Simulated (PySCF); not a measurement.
# CH12BN3Si2 (SMILES CNB(N)[SiH2]N[SiH3]): what the fields show

The calculation's input:

```
{"job": {"kind": "nmr", "xc": "PBE0", "basis": "pcSseg-1", "pop": false}, "charge": 0, "multiplicity": 1}
C     -1.506474     1.048148     1.241892
N     -1.668528    -0.006113     0.270179
B     -0.783062    -0.997476    -0.109653
N     -1.309480    -1.887403    -1.180041
Si     1.014936    -1.207099     0.662303
N      2.098333    -0.100714    -0.160703
Si     1.766806     1.373427    -0.987425
H     -1.548393     2.029807     0.761206
H     -2.295144     1.002311     1.998852
H     -0.541461     0.945378     1.733136
H     -2.563283     0.036401    -0.201194
H     -0.721463    -1.883117    -2.004024
H     -1.377672    -2.855254    -0.892058
H      1.669127    -2.522986     0.462407
H      1.187692    -0.972259     2.120476
H      3.069878    -0.239805     0.068509
H      0.591840     1.152796    -1.832478
H      1.491045     2.490890    -0.068735
H      2.955379     1.683558    -1.785601
```

Run with:

```sh
OMP_NUM_THREADS=1 python ens_run.py task.json out
```

Geometry: GFN2-xTB.

These are results of PBE0/pcSseg-1, SCF density, gas phase, non-relativistic in PySCF 2.14.0, not measurements.

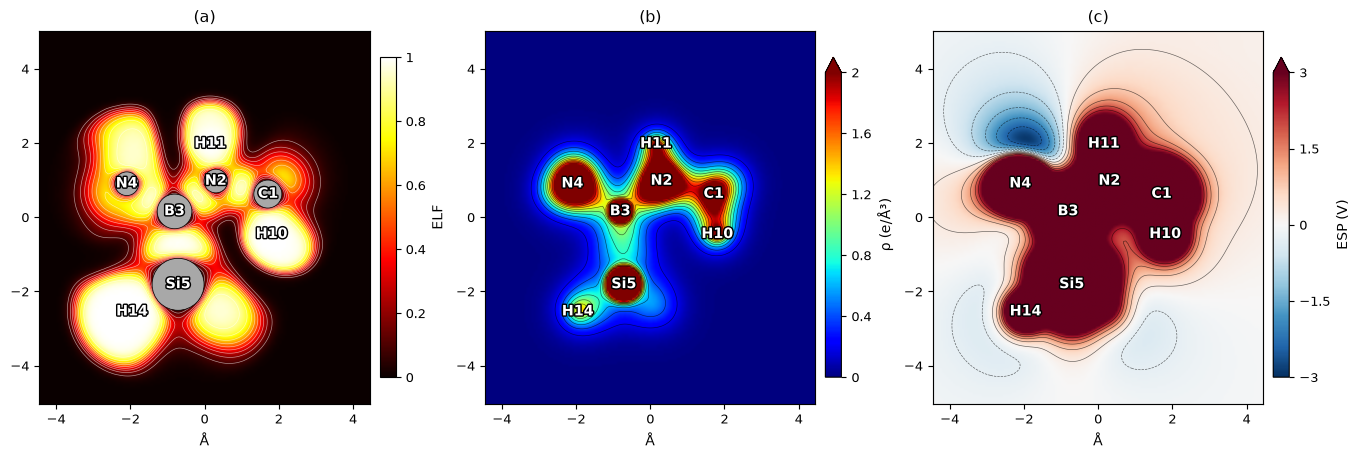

Figure 1. (a) ELF; (b) total electron density; (c) electrostatic potential on the plane of atoms N2, C1 and H10. Grey discs cover the atomic cores in the ELF map.

### Read the bonding off the picture.

Atoms in the plane: C, N, B, Si and H.
B–N (1.38 Å): ρ is about 2 e/Å³ halfway; the ELF peaks at about 0.90 between the atoms, as expected for a short, strongly polar bond.
C–N (1.44 Å): ρ at the midpoint is about 1.9 e/Å³; the ELF peaks at about 0.95 between the atoms, as expected for a covalent bond.
Si–B (1.97 Å): ρ is about 0.85 e/Å³ halfway; the ELF peaks at about 1 between the atoms, as expected for a covalent bond.
N–H (1.01 Å): the density is about 2.9 e/Å³ at the midpoint; the ELF climbs to about 1 towards the hydrogen, as it does in any bond to H (an ordinary covalent bond to hydrogen).
B–N (1.49 Å): the density is about 1.7 e/Å³ at the midpoint; the ELF peaks at about 0.95 between the atoms; a shared but strongly polarised pair.
The ELF also peaks beside N4, away from the bonds: lone-pair regions.
In this plane, outside the dense part of the molecule, the potential is most negative (−2.9 V) near N4.

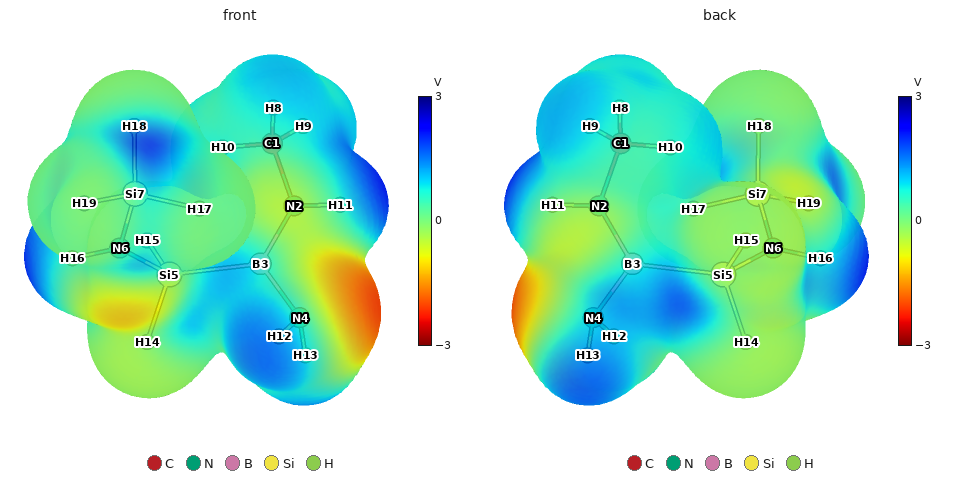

Figure 2. The electrostatic potential painted on the density surface at 0.004 e/bohr³, seen from the front and from behind; red is negative and blue positive.

### Which sites attract a positive test charge, and which a negative one?

A positive charge is drawn to the negative regions and a negative charge to the positive ones. The most negative region (about −2.0 V) lies over N4, the most positive (about +2.0 V) over Si7, H11 and H16. N4 is a likely acceptor of a hydrogen bond.

### How polar is the molecule by this calculation?

Its dipole moment is 1.00 D.

Run time: the PBE0/pcSseg-1 NMR shielding run behind this (19 atoms in its input) took 60 s of wall time on one thread of Arm Neoverse N1, with a peak memory of 0.88 GiB. The host was shared, so the time is rough.
